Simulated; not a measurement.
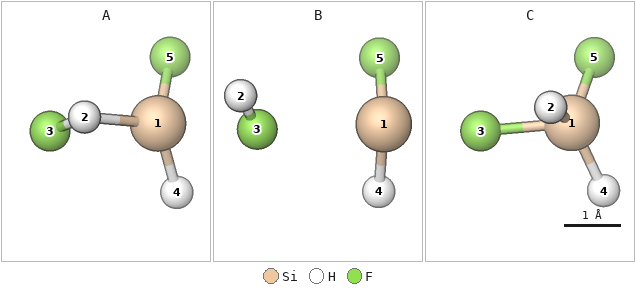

3 geometries from a converged minimum-energy path of SiH$_{2}$F$_{2}$, shuffled. The picture is a ball-and-stick view, seen from a free direction.

Theory: RKS PBE0-D4/def2-SVP. Run with 5 movable images; climbing image; force threshold 0.05 eV/Å; iteration limit 60; starting path through a guess of the saddle point.

Q: Which frame is the top of the path?

A: A. In order along the path, whose images run from 0 to 6: C (image 2, +1.20 eV), A (image 4, +3.68 eV), B (image 6, +3.22 eV). Breaking: Si1–F3 (1.61 → 1.94 at the top → 2.27 Å), Si1–H2 (1.48 → 1.66 at the top → 2.69 Å). Forming: H2–F3 (2.51 → 1.15 at the top → 0.93 Å).

Cost: 52 s on 1 thread of Arm Neoverse V2, on a shared host, peak memory 0.1 GiB.
